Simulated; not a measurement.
# Geometry relaxation of Cd

Cd (Fm-3m, 1 atom in the cell), computed with DFT, PBEsol, PAW with the program's default frozen-core files, scalar-relativistic, no spin polarisation.

The structure was built on a prototype by a generator; it need not be a known phase. It belongs to a series of runs on one base structure; here: cell relaxed at zero pressure. Figures and captions count atoms from 1; the log counts them from 0 in places.

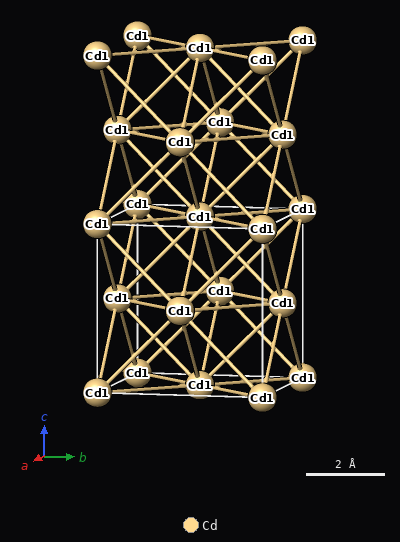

Figure 1. The input geometry (ball-and-stick view of the cell 4 times as large as that of the calculation, set on its symmetry axes, repeated 1 × 1 × 2, seen slightly off an axis; atoms are numbered from 1 in the order of the input). An atom can appear more than once, as a periodic image. Near neighbours in the periodic cell (some may lie outside the picture): Cd has 12 Cd at 3.11 Å.

## Results in brief

- outcome: converged
- space group (tolerance 0.01 Å): Fm-3m (225)
- electrons treated: 20
- free energy: −8184.0499 eV
- Fermi energy: 15.010 eV
- pressure: 0.00 GPa
- final volume: 20.98 Å³
- largest force (length of the vector) at the end: under 0.001 eV/Å
- final cell: a = 3.096 Å, b = 3.096 Å, c = 3.096 Å, α = 60.00°, β = 60.00°, γ = 60.00°
- hardware: 1 thread of Arm Neoverse V1, 24 GiB of memory available, shared host
- wall time: 8.2 s
- peak memory: 0.31 GiB

## Input
```yaml
crystal:
  lattice:
    - [0.0, 2.1984148361, 2.1984148361]
    - [2.1984148361, 0.0, 2.1984148361]
    - [2.1984148361, 2.1984148361, 0.0]
  atoms:
    - { symbol: Cd, position: [0.0, 0.0, 0.0] }
kpoints:
  mp_grid: { grid: [16, 16, 16] }
scf:
  occupations: { method: fermi_dirac, width: 0.1 }
hamiltonian:
  xc: pbesol
  pseudopotentials: { kind: paw }
output:
  forces: true
  stress: true
relax:
  f_tol: 0.005
  max_steps: 40
  cell: {}
```

Launch command:
```bash
dft run input.yaml --threads 1 --pin off --max-ram 3584MiB --backend cpu --events-out ev --progress --plain --runs-dir out
```

## Output
```
Engine: dft, aarch64-unknown-linux-gnu
Pseudopotentials: kind: paw
Pseudopotential: Cd, paw, valence charge 20, recommended cutoff 420 eV (normal), Cd.paw
Functional definition: PBEsol
  exchange = pbesol_x
  correlation = pbesol_c
Crystal: 1 atoms, lattice volume = 21.250 Å³
Basis set: ecut = 420 eV, 411 PW (Γ), exchange–correlation on 48×48×48 points (8 copies of the dense FFT grid, shifted against one another)
Bands: 14, of which v1, the nominal top of the filled ones, is band 10 counted from 1 (9 counted from 0)
Symmetry: 48 space group operations
Space group: Fm-3m (ITA 225), of the structure as read, at distance tolerance 2.8e-5 Å
k-points: 145 of 4096
Non-local potential: Cd, projectors of the file, l = 0: 3, l = 1: 2, l = 2: 2, l = 3: 1
PAW form: soft (Blöchl's): semilocal exchange-correlation on the pseudo side does not see the compensation charge
PAW frozen core: Cd, regenerated for the run's functional, and the local potential with it (the file was generated under x = pbe(κ = 0.804, μ = 0.2195149727645171), c = pbe(β = 0.06672455060314922))
PAW one-centre angular grid: Cd, 590 points (default); XC on 64 Gauss nodes
Initial density: superposition of atomic densities (neutral atoms: chi_scale 0, normalization atom), corrected by the library's trained network
Initial wavefunctions: pseudopotential atomic-orbital guess
Functional: x = pbesol(κ = 0.804, μ = 0.12345679012345678), c = pbesol(β = 0.046)
SCF iter   1: F=—  HF=-8184.051247 eV  |F-HF|=—  |Δ(HF+E_count)|=         —  Δρ=5.83e-3  dr2=5.90e-3  ethr=1.77e-3  ⟨swp⟩=5.0  Hψ=10239  notcnv=0
preconditioner: auto → none  [metal: Δε(μ)=0.035 eV  Ē_g=16.420 eV  σ=0.100 eV  W_gap=0.09  n_scr=8 (ndim 8)  ℏωp=27.9 eV  f_vac=0.000  D(μ)=0.46/eV (n_scr^D=0)  sad-step TF]
SCF iter   2: F=—  HF=-8184.049491 eV  |F-HF|=—  |Δ(HF+E_count)|=   1.76e-3  Δρ=1.69e-3  dr2=5.93e-4  ethr=2.95e-5  ⟨swp⟩=2.2  Hψ=4194  notcnv=0
SCF iter   3: F=—  HF=-8184.049284 eV  |F-HF|=—  |Δ(HF+E_count)|=   2.07e-4  Δρ=4.50e-4  dr2=1.21e-5  ethr=2.97e-6  ⟨swp⟩=2.0  Hψ=2774  notcnv=0
SCF iter   4: F=—  HF=-8184.049282 eV  |F-HF|=—  |Δ(HF+E_count)|=   1.98e-6  Δρ=5.72e-5  dr2=2.48e-7  ethr=6.06e-8  ⟨swp⟩=2.0  Hψ=3229  notcnv=0
iter 5 did not close the SCF: its close was put off for the readings that it lacked (scf_convergence_deferred on its scf_iter line)
SCF iter   5: F=-8184.049282 eV  HF=-8184.049282 eV  |F-HF|=1.54e-10  |Δ(HF+E_count)|=   1.49e-7  Δρ=2.64e-6  dr2=2.76e-10  ethr=1.24e-9  ⟨swp⟩=2.0  Hψ=3196  notcnv=0
SCF iter   6: F=-8184.049282 eV  HF=-8184.049282 eV  |F-HF|=1.91e-11  |Δ(HF+E_count)|=  9.37e-11  Δρ=4.25e-7  dr2=2.52e-11  ethr=1.38e-12  ⟨swp⟩=1.0  Hψ=6101  notcnv=0
SCF 1 converged in 6 iterations: F = -8184.049282 eV  dr2 = 2.52e-11
  greatest PAW one-centre occupation: 1.000 electrons in one spin orbital (limit 2), on the Cd atom at site 0 (counted from 0), in its partial waves of l = 0
relax step   1: F+E_penalty+E_count = -8184.04928189 eV  Δ(F+E_penalty+E_count) = +0.000e0 eV  max|allowed force component| = 0.000e0 eV/Å  Δτ_max = 0.0000 Å  P = -0.719 GPa  Ω = 21.250 Å³  (6 SCF iters, dr2 threshold 1.00e-7 eV, accepted)
Crystal: 1 atoms, lattice volume = 20.942 Å³
Initial density: handed on by an earlier stage of this run
Initial wavefunctions: those handed on with the density
iter 1 solved again at ethr=8.62e-7 eV; its pass at ethr=3.10e-3 eV (dr2=1.72e-4 eV) is discarded
SCF iter   1: F=—  HF=-8184.050054 eV  |F-HF|=—  |Δ(HF+E_count)|=         —  Δρ=8.42e-4  dr2=1.67e-4  ethr=8.62e-7  ⟨swp⟩=2.0  Hψ=13450  notcnv=0
preconditioner: auto → none  [metal: Δε(μ)=0.027 eV  Ē_g=16.590 eV  σ=0.100 eV  W_gap=0.07  n_scr=8 (ndim 8)  ℏωp=28.1 eV  f_vac=0.000  D(μ)=0.46/eV (n_scr^D=0)]
SCF iter   2: F=—  HF=-8184.050007 eV  |F-HF|=—  |Δ(HF+E_count)|=   4.67e-5  Δρ=3.50e-4  dr2=1.12e-5  ethr=8.34e-7  ⟨swp⟩=2.1  Hψ=2958  notcnv=0
SCF iter   3: F=—  HF=-8184.049979 eV  |F-HF|=—  |Δ(HF+E_count)|=   2.84e-5  Δρ=9.88e-5  dr2=1.53e-6  ethr=5.59e-8  ⟨swp⟩=2.1  Hψ=3307  notcnv=0
SCF iter   4: F=-8184.049978 eV  HF=-8184.049978 eV  |F-HF|=6.59e-9  |Δ(HF+E_count)|=   5.48e-7  Δρ=1.65e-5  dr2=3.20e-8  ethr=5.00e-10  ⟨swp⟩=2.4  Hψ=6977  notcnv=0
SCF 2 converged in 4 iterations: F = -8184.049978 eV  dr2 = 3.20e-8
relax step   2: F+E_penalty+E_count = -8184.04997819 eV  Δ(F+E_penalty+E_count) = -6.963e-4 eV  max|allowed force component| = 0.000e0 eV/Å  Δτ_max = 0.0000 Å  P = +0.087 GPa  Ω = 20.942 Å³  energy of the carried Pulay correction = +7.686e-5 eV  (4 SCF iters, dr2 threshold 1.00e-7 eV, accepted)
Crystal: 1 atoms, lattice volume = 20.975 Å³
iter 1 solved again at ethr=3.64e-9 eV; its pass at ethr=3.10e-3 eV (dr2=7.28e-7 eV) is discarded
SCF iter   1: F=—  HF=-8184.049979 eV  |F-HF|=—  |Δ(HF+E_count)|=         —  Δρ=9.07e-5  dr2=1.77e-6  ethr=3.64e-9  ⟨swp⟩=2.2  Hψ=13173  notcnv=0
preconditioner: auto → none  [metal: Δε(μ)=0.028 eV  Ē_g=16.592 eV  σ=0.100 eV  W_gap=0.07  n_scr=8 (ndim 8)  ℏωp=28.1 eV  f_vac=0.000  D(μ)=0.46/eV (n_scr^D=0)]
SCF iter   2: F=—  HF=-8184.049979 eV  |F-HF|=—  |Δ(HF+E_count)|=   7.44e-7  Δρ=3.34e-5  dr2=1.09e-7  ethr=3.64e-9  ⟨swp⟩=2.0  Hψ=3461  notcnv=0
SCF iter   3: F=-8184.049979 eV  HF=-8184.049979 eV  |F-HF|=5.21e-9  |Δ(HF+E_count)|=   4.89e-8  Δρ=7.50e-6  dr2=8.26e-9  ethr=9.41e-11  ⟨swp⟩=4.0  Hψ=6341  notcnv=0
SCF 3 converged in 3 iterations: F = -8184.049979 eV  dr2 = 8.26e-9
relax step   3: F+E_penalty+E_count = -8184.04997857 eV  Δ(F+E_penalty+E_count) = -3.751e-7 eV  max|allowed force component| = 0.000e0 eV/Å  Δτ_max = 0.0000 Å  P = -0.002 GPa  Ω = 20.975 Å³  energy of the carried Pulay correction = +6.863e-5 eV  (3 SCF iters, dr2 threshold 1.88e-8 eV, accepted)
Initial wavefunctions: pseudopotential atomic-orbital guess (no wavefunctions were taken with the density)
iter 1 solved again at ethr=1.77e-10 eV; its pass at ethr=3.10e-3 eV (dr2=3.55e-8 eV) is discarded
SCF iter   1: F=—  HF=-8184.049906 eV  |F-HF|=—  |Δ(HF+E_count)|=         —  Δρ=2.87e-5  dr2=3.26e-8  ethr=1.77e-10  ⟨swp⟩=4.0  Hψ=16783  notcnv=0
preconditioner: auto → none  [metal: Δε(μ)=0.028 eV  Ē_g=16.591 eV  σ=0.100 eV  W_gap=0.07  n_scr=8 (ndim 8)  ℏωp=28.1 eV  f_vac=0.000  D(μ)=0.46/eV (n_scr^D=0)]
SCF iter   2: F=—  HF=-8184.049906 eV  |F-HF|=—  |Δ(HF+E_count)|=   1.63e-7  Δρ=1.35e-5  dr2=7.89e-9  ethr=1.63e-10  ⟨swp⟩=3.0  Hψ=4092  notcnv=0
SCF iter   3: F=—  HF=-8184.049906 eV  |F-HF|=—  |Δ(HF+E_count)|=   4.84e-9  Δρ=5.60e-6  dr2=1.20e-9  ethr=3.94e-11  ⟨swp⟩=2.4  Hψ=2926  notcnv=0
SCF iter   4: F=-8184.049906 eV  HF=-8184.049906 eV  |F-HF|=5.46e-12  |Δ(HF+E_count)|=   1.06e-9  Δρ=2.83e-7  dr2=6.93e-12  ethr=1.00e-12  ⟨swp⟩=3.1  Hψ=8441  notcnv=0
SCF 4 converged in 4 iterations: F = -8184.049906 eV  dr2 = 6.93e-12
relax step   4: F+E_penalty+E_count = -8184.04990622 eV  Δ(F+E_penalty+E_count) = +7.235e-5 eV  max|allowed force component| = 0.000e0 eV/Å  Δτ_max = 0.0000 Å  P = -0.000 GPa  Ω = 20.975 Å³  stress off target by 4.85e-4 GPa  SCF on the basis re-selected at this cell (its energy is not comparable with the rows above)  (4 SCF iters)
```

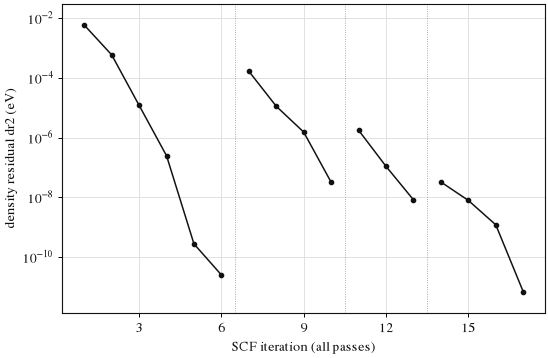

Figure 2. Convergence of the self-consistent field: density residual dr2 against the SCF iteration. The dotted lines part the SCF passes of the relaxation: geometry steps, rejected trials and re-solves on a re-selected basis. The passes take 6, 4, 3 and 4 iterations.

```
basis re-selected at this cell: Δ(F+E_penalty+E_count) = +7.235e-5 eV, ΔP = +0.002 GPa vs the last step (what re-selecting the basis moved, of the pressure what is left beyond the Pulay correction that the steps carried, after the strain that the cell walked since its last selection, with what the two solves' SCF thresholds leave and, on support functions, any second-order correction that the steps lacked; it is no measure of the basis error at this ecutwfc). This SCF's stress stands 4.85e-4 GPa from its target on what of the cell is left free (relax.cell.stress_tol is 5.00e-2 GPa) and its largest allowed force component is 0.00e0 eV/Å (relax.f_tol is 5.00e-3 eV/Å): within both
SCF converged after 4 iterations
Free energy (F): -8184.049906 eV
Harris-Foulkes:  -8184.049906 eV  (|F-HF|=5.46e-12)
Internal energy: -8184.035652 eV  (E = F + TS)
E sigma→0 (E₀):  -8184.042779 eV
Entropy (-TS):   -0.014254 eV (-14.254 meV/atom)
Fermi energy:    15.009793 eV
--- Per-component energies (eV) ---
  E_band       = -385.737357
  E_kinetic    = 505.044543
  E_local      = -2873.247326  (includes V_loc(G=0)·N_el)
  E_nonlocal   = 35.199091
  E_hartree    = 1353.361654
  E_xc         = -175.989219
  E_vxc        = -221.752029  (∫ρ·V_xc dr)
  E_paw        = -4012.590029  (= ΣΔE_a)
  E_vpaw       = -537.704901  (= ΣTr[D̂ρ^β])
  E_aug_tail   = 0.000011  (compensation charges beyond the density's cutoff)
  E_ewald      = -3016.156335
  E_core_change = 0.341960  (= ΣΔE_core)
  E_smearing   = -0.014254  (= −TS)
  E_closure    = -0.000000  (closes the sum)
  Σ components = -8184.049906   (vs F -8184.049906, Δ=0.00e0)
--- Forces (eV/Å), atoms counted from 1 ---
  atom   1  Cd     0.00000000     0.00000000     0.00000000
  max |Σ_I F_I| component: 1.56e-31 eV/Å
--- Stress (GPa, compression-positive) ---
       -0.000485       0.000000       0.000000
        0.000000      -0.000485       0.000000
        0.000000       0.000000      -0.000485
  P = ⅓ Tr σ = -0.0005 GPa (-0.005 kbar)
--- Relaxed structure (3 steps of the walk, 3 accepted, 1 SCFs on fresh bases) ---
  F+E_penalty+E_count = -8184.04990622 eV   max|allowed force component| = 0.000e0 eV/Å   (the final SCF, on the basis selected at the relaxed cell)
  cell:  # Å, volume = 20.9750 Å³
    - [-7.643058049343385e-35, 2.1888914597107143, 2.1888914597107143]
    - [2.1888914597107143, -7.822192222374869e-35, 2.1888914597107143]
    - [2.1888914597107143, 2.1888914597107143, 1.5106981925655285e-34]
  atoms:
    - { symbol: Cd, position: [0.0, 0.0, 0.0] }
```

## Trajectory as extended XYZ (Å, eV, eV/Å), 4 frames, from step=1 to step=4
```
1
Lattice="0.0000 2.1984 2.1984 2.1984 0.0000 2.1984 2.1984 2.1984 0.0000" Properties=species:S:1:pos:R:3:forces:R:3 step=1 energy=-8184.04928 pressure_GPa=-0.72
Cd    0.0000    0.0000    0.0000    0.0000   0.0000   0.0000
1
Lattice="0.0000 2.1878 2.1878 2.1878 0.0000 2.1878 2.1878 2.1878 0.0000" Properties=species:S:1:pos:R:3:forces:R:3 step=2 energy=-8184.04998 pressure_GPa=0.09
Cd    0.0000    0.0000    0.0000    0.0000   0.0000   0.0000
1
Lattice="0.0000 2.1889 2.1889 2.1889 0.0000 2.1889 2.1889 2.1889 0.0000" Properties=species:S:1:pos:R:3:forces:R:3 step=3 energy=-8184.04998 pressure_GPa=-0.00
Cd    0.0000    0.0000    0.0000    0.0000   0.0000   0.0000
1
Lattice="0.0000 2.1889 2.1889 2.1889 0.0000 2.1889 2.1889 2.1889 0.0000" Properties=species:S:1:pos:R:3:forces:R:3 step=4 energy=-8184.04991 pressure_GPa=-0.00
Cd    0.0000    0.0000    0.0000    0.0000   0.0000   0.0000
```
